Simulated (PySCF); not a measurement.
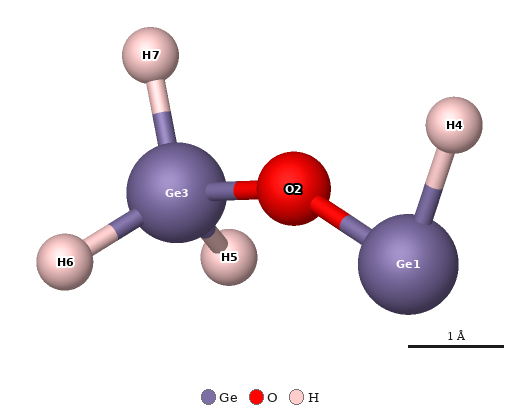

The structure as given in the input (ball-and-stick view, seen at a tilt; atoms are numbered from 1 in the order of the input). Sticks mark near contacts. Bond lengths as drawn: Ge–H 1.49 to 1.66 Å and Ge–O 1.72 to 1.88 Å.

# Ge$_{2}$H$_{4}$O: geometry relaxation

- system: Ge$_{2}$H$_{4}$O, multiplicity 3, SMILES [GeH][O][GeH3]
- method: PBE0-D3(BJ)/def2-SVP geometry optimisation, gas phase (PySCF 2.14.0)

### The input
```
{"job": {"xc": "PBE0", "basis": "def2-SVP", "d3": "d3bj", "grid": 2, "kind": "geom", "shake": 0.01}, "charge": 0, "multiplicity": 3}
Ge     2.327022    -0.564071     0.130146
O      0.569907     0.083593     0.025857
Ge    -1.138840    -0.109601    -0.108473
H      2.942830     0.959692     0.339046
H     -1.441009    -0.763802    -1.428427
H     -1.610927    -0.939414     1.048583
H     -1.618364     1.299599    -0.029579
```

The first line tells a small driver script what to run in PySCF; the rest is the geometry in Å.

Command:
```bash
OMP_NUM_THREADS=1 python <driver script> task.json out
```

### The program's output
```
step   0  E = -4230.36563106  max force = 0.058636
step   1  E = -4230.37704100  max force = 0.019175
step   2  E = -4230.37980694  max force = 0.001952
step   3  E = -4230.38035965  max force = 0.004230
step   4  E = -4230.38059009  max force = 0.004552
step   5  E = -4230.38101899  max force = 0.002860
step   6  E = -4230.38114729  max force = 0.001283
step   7  E = -4230.38122558  max force = 0.000808
step   8  E = -4230.38129139  max force = 0.001496
step   9  E = -4230.38135959  max force = 0.005499
step  10  E = -4230.38162079  max force = 0.002386
step  11  E = -4230.38185569  max force = 0.002543
step  12  E = -4230.38214719  max force = 0.001809
step  13  E = -4230.38231824  max force = 0.000412
step  14  E = -4230.38232643  max force = 0.000104
optimisation converged
```

### Trajectory as extended XYZ (Å, eV, eV/Å), 15 frames, from step=0 to step=14
```
7
Properties=species:S:1:pos:R:3:forces:R:3 step=0 energy=-115114.11219
Ge    2.3270   -0.5641    0.1301   -1.5675   1.7575   0.0299
O     0.5699    0.0836    0.0259    3.0152  -0.5736   0.1678
Ge   -1.1388   -0.1096   -0.1085   -0.3389  -0.3153  -0.0762
H     2.9428    0.9597    0.3391    0.0790  -0.9438  -0.0866
H    -1.4410   -0.7638   -1.4284   -0.2858  -0.2913  -0.5942
H    -1.6109   -0.9394    1.0486   -0.3902  -0.4375   0.5544
H    -1.6184    1.2996   -0.0296   -0.5119   0.8041   0.0049
7
Properties=species:S:1:pos:R:3:forces:R:3 step=1 energy=-115114.42267
Ge    2.2615   -0.5054    0.1310   -0.3665   0.9860   0.0658
O     0.5935    0.1636    0.0323    0.4949  -0.2371   0.0023
Ge   -1.1546   -0.0995   -0.1087    0.3673  -0.1022   0.0243
H     3.1249    0.8468    0.3448   -0.0925  -0.6640  -0.0718
H    -1.4459   -0.7831   -1.4432   -0.0834  -0.0900  -0.1931
H    -1.6202   -0.9614    1.0614   -0.1160  -0.1474   0.1825
H    -1.7284    1.3051   -0.0404   -0.2038   0.2547  -0.0100
7
Properties=species:S:1:pos:R:3:forces:R:3 step=2 energy=-115114.49794
Ge    2.2307   -0.4462    0.1320   -0.0968   0.1004   0.0075
O     0.5902    0.2195    0.0348   -0.0556   0.0775  -0.0174
Ge   -1.1512   -0.0930   -0.1070    0.0494  -0.0804   0.0167
H     3.2012    0.7611    0.3454    0.0997  -0.0916   0.0030
H    -1.4303   -0.7968   -1.4494    0.0009   0.0150   0.0120
H    -1.6065   -0.9768    1.0715    0.0072   0.0136  -0.0135
H    -1.8034    1.2981   -0.0501   -0.0048  -0.0344  -0.0083
7
Properties=species:S:1:pos:R:3:forces:R:3 step=3 energy=-115114.51298
Ge    2.2029   -0.4099    0.1289   -0.0350  -0.1780  -0.0142
O     0.5741    0.2749    0.0335   -0.0215   0.2175  -0.0065
Ge   -1.1564   -0.0877   -0.1065   -0.0458  -0.1061   0.0039
H     3.2721    0.6972    0.3514    0.0528   0.0618   0.0154
H    -1.4148   -0.8050   -1.4465    0.0094   0.0137   0.0183
H    -1.5856   -0.9812    1.0751    0.0148   0.0182  -0.0168
H    -1.8616    1.2778   -0.0587    0.0253  -0.0271   0.0000
7
Properties=species:S:1:pos:R:3:forces:R:3 step=4 energy=-115114.51925
Ge    2.1809   -0.4005    0.1207    0.0256  -0.1825  -0.0098
O     0.5654    0.3182    0.0287    0.0187   0.2341  -0.0066
Ge   -1.1573   -0.0839   -0.1062   -0.0604  -0.1021   0.0023
H     3.2978    0.6601    0.3600   -0.0163   0.0466   0.0088
H    -1.4009   -0.8116   -1.4425    0.0055   0.0046   0.0102
H    -1.5622   -0.9806    1.0804    0.0073   0.0073  -0.0076
H    -1.8930    1.2642   -0.0639    0.0195  -0.0078   0.0027
7
Properties=species:S:1:pos:R:3:forces:R:3 step=5 energy=-115114.53092
Ge    2.1148   -0.3876    0.0870    0.0723  -0.1291  -0.0099
O     0.5476    0.4471    0.0037    0.0951   0.1470  -0.0087
Ge   -1.1503   -0.0714   -0.1048   -0.0654  -0.0464   0.0100
H     3.3220    0.5545    0.3933   -0.0820   0.0358   0.0055
H    -1.3572   -0.8325   -1.4265   -0.0040  -0.0172  -0.0110
H    -1.4793   -0.9699    1.1011   -0.0072  -0.0197   0.0111
H    -1.9670    1.2259   -0.0767   -0.0088   0.0296   0.0030
7
Properties=species:S:1:pos:R:3:forces:R:3 step=6 energy=-115114.53441
Ge    2.0977   -0.3938    0.0651    0.0469  -0.0335  -0.0055
O     0.5489    0.4831   -0.0155    0.0660   0.0406  -0.0170
Ge   -1.1444   -0.0670   -0.1047   -0.0338  -0.0026   0.0169
H     3.3057    0.5302    0.4194   -0.0603   0.0065   0.0058
H    -1.3492   -0.8441   -1.4177   -0.0040  -0.0125  -0.0080
H    -1.4477   -0.9608    1.1117   -0.0054  -0.0160   0.0074
H    -1.9804    1.2185   -0.0811   -0.0095   0.0176   0.0005
7
Properties=species:S:1:pos:R:3:forces:R:3 step=7 energy=-115114.53654
Ge    2.0995   -0.4019    0.0371   -0.0054   0.0363  -0.0025
O     0.5567    0.4897   -0.0411   -0.0034  -0.0415  -0.0338
Ge   -1.1398   -0.0647   -0.1055    0.0121   0.0196   0.0238
H     3.2784    0.5278    0.4582   -0.0007  -0.0112   0.0142
H    -1.3584   -0.8575   -1.4077   -0.0011   0.0003  -0.0010
H    -1.4292   -0.9489    1.1223    0.0000  -0.0035   0.0004
H    -1.9766    1.2215   -0.0862   -0.0014   0.0000  -0.0011
7
Properties=species:S:1:pos:R:3:forces:R:3 step=8 energy=-115114.53833
Ge    2.1024   -0.4005   -0.0014   -0.0273   0.0665   0.0002
O     0.5623    0.4968   -0.0776   -0.0434  -0.0769  -0.0484
Ge   -1.1353   -0.0625   -0.1071    0.0274   0.0253   0.0300
H     3.2519    0.5161    0.5142    0.0362  -0.0193   0.0230
H    -1.3724   -0.8757   -1.3939    0.0007   0.0095   0.0029
H    -1.4040   -0.9314    1.1371    0.0036   0.0054  -0.0057
H    -1.9743    1.2231   -0.0942    0.0029  -0.0105  -0.0019
7
Properties=species:S:1:pos:R:3:forces:R:3 step=9 energy=-115114.54019
Ge    2.1384   -0.3076   -0.2798   -0.2497   0.1816   0.0366
O     0.5929    0.5869   -0.3595   -0.2040  -0.1911  -0.1262
Ge   -1.0770   -0.0348   -0.1165    0.1099   0.0202  -0.0337
H     2.9280    0.2852    0.9160    0.2828  -0.0634   0.1274
H    -1.4226   -1.0037   -1.2672    0.0116   0.0547   0.0250
H    -1.1596   -0.7787    1.2351    0.0218   0.0664  -0.0463
H    -1.9695    1.2187   -0.1508    0.0277  -0.0684   0.0173
7
Properties=species:S:1:pos:R:3:forces:R:3 step=10 energy=-115114.54729
Ge    2.1097   -0.3648   -0.1393   -0.0676   0.1140   0.0126
O     0.5737    0.5408   -0.2155   -0.1148  -0.1227  -0.0872
Ge   -1.1144   -0.0517   -0.1133    0.0416   0.0254   0.0376
H     3.1411    0.4256    0.7166    0.1111  -0.0389   0.0507
H    -1.4085   -0.9421   -1.3372    0.0064   0.0321   0.0113
H    -1.2917   -0.8605    1.1884    0.0096   0.0257  -0.0226
H    -1.9792    1.2187   -0.1226    0.0136  -0.0355  -0.0025
7
Properties=species:S:1:pos:R:3:forces:R:3 step=11 energy=-115114.55369
Ge    2.1071   -0.3303   -0.2043   -0.0726   0.1213   0.0160
O     0.5739    0.5807   -0.2864   -0.1208  -0.1308  -0.0877
Ge   -1.0996   -0.0438   -0.1161    0.0389   0.0256   0.0287
H     3.0719    0.3471    0.8121    0.1198  -0.0446   0.0570
H    -1.4112   -0.9746   -1.3053    0.0085   0.0356   0.0118
H    -1.2194   -0.8206    1.2116    0.0105   0.0302  -0.0254
H    -1.9920    1.2076   -0.1344    0.0158  -0.0373  -0.0005
7
Properties=species:S:1:pos:R:3:forces:R:3 step=12 energy=-115114.56162
Ge    2.1135   -0.1804   -0.3442   -0.0785   0.0579   0.0111
O     0.5616    0.6965   -0.4525   -0.0586  -0.0930   0.0154
Ge   -1.0537   -0.0214   -0.1207    0.0340   0.0131  -0.0528
H     2.8455    0.0680    1.0131    0.0780  -0.0135   0.0207
H    -1.3805   -1.0468   -1.2236    0.0050   0.0217   0.0064
H    -1.0233   -0.7133    1.2572    0.0031   0.0332  -0.0138
H    -2.0325    1.1634   -0.1522    0.0170  -0.0192   0.0131
7
Properties=species:S:1:pos:R:3:forces:R:3 step=13 energy=-115114.56627
Ge    2.1191   -0.2235   -0.2897   -0.0089   0.0074   0.0023
O     0.5580    0.6326   -0.3803   -0.0212  -0.0029  -0.0144
Ge   -1.0849   -0.0369   -0.1207    0.0135  -0.0084   0.0095
H     2.9933    0.1930    0.9384    0.0043  -0.0042   0.0052
H    -1.4101   -1.0188   -1.2614    0.0035   0.0068  -0.0032
H    -1.1225   -0.7597    1.2396    0.0014   0.0046  -0.0007
H    -2.0223    1.1793   -0.1487    0.0073  -0.0033   0.0013
7
Properties=species:S:1:pos:R:3:forces:R:3 step=14 energy=-115114.56650
Ge    2.1163   -0.2074   -0.3020    0.0043  -0.0019  -0.0023
O     0.5549    0.6473   -0.3962   -0.0046   0.0020  -0.0016
Ge   -1.0797   -0.0355   -0.1207    0.0004  -0.0053   0.0012
H     2.9705    0.1639    0.9550   -0.0004   0.0016   0.0018
H    -1.4038   -1.0256   -1.2544    0.0010   0.0020  -0.0014
H    -1.1007   -0.7495    1.2444    0.0002   0.0008   0.0002
H    -2.0268    1.1727   -0.1488   -0.0009   0.0009   0.0021
```

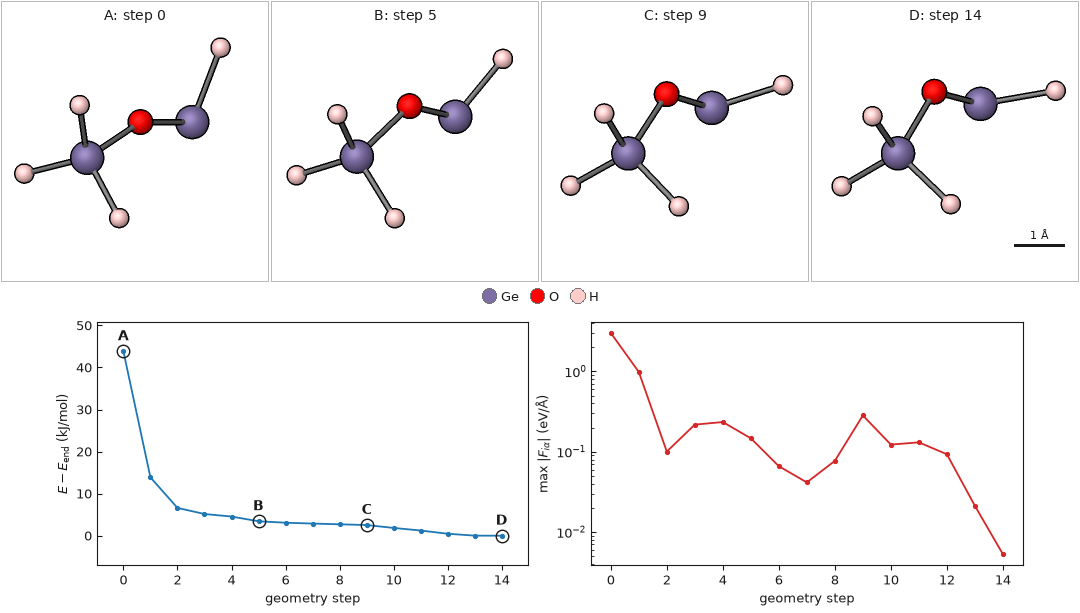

Frames of the relaxation (ball-and-stick view, seen at a tilt) above the curves, on which the letters mark them (steps are counted from 0).

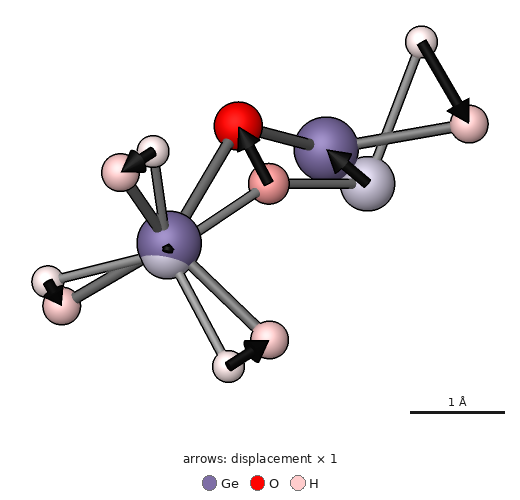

Start (faint) and end (solid) with the displacements as black arrows, at true length (ball-and-stick view, seen at a tilt). The two geometries are laid on each other by the best rigid fit. The atom that moves furthest after the best rigid fit is H4 (1.02 Å). By element the largest moves are H 1.02 Å, O 0.70 Å, Ge 0.59 Å. Among the contacts that change: Ge1–O2 1.876 → 1.783 Å, Ge1–H4 1.657 → 1.564 Å, O2–Ge3 1.725 → 1.793 Å, Ge3–H7 1.491 → 1.535 Å. Among the angles that change: Ge1–O2–Ge3 153.3° → 127.4°, O2–Ge1–H4 92.2° → 114.0°, O2–Ge3–H7 102.0° → 105.1°. The energy falls by 43.8 kJ/mol in 14 geometry steps. Largest force component: 3 eV/Å at the start, 0.0053 eV/Å at the end. (Atoms are counted from 1 in the order of the input.)

### Key numbers

```tsv
quantity	value
outcome	converged
total energy	−4230.382326 hartree
⟨S²⟩	2.004
dipole moment	1.14 D
point group	C1
hardware	1 CPU thread, shared host
wall time	2.1 min
peak memory	0.47 GiB
```

Hardware used: one thread of Arm Neoverse V1. The machine was shared with other jobs.
